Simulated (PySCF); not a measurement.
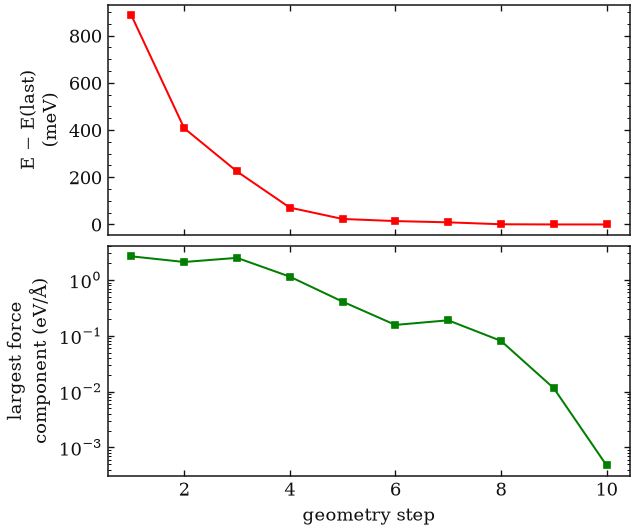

History of a geometry optimisation. The start has point group D∞h, which is kept. A held symmetry can leave a saddle point.

System: Mg2O2 molecule.
Method: RKS-based PBE0, Mg def2-TZVP, O def2-TZVP; non-relativistic Hamiltonian; density fitting (PySCF).

> How did the optimisation end?

The optimisation met its thresholds at geometry 10, counting the start as the first. The energy fell by about 890 meV from the first step to the last. The largest force component goes from about 2.7 eV/Å at the start to 5 × 10⁻⁴ eV/Å at the end.

> By which step was nine tenths of the energy gained?

By step 4 of 10.

Cost: the PySCF run behind this (4 atoms in its input) took 17 s on 2 threads of Arm Neoverse V1. The host was shared, so the time is rough.
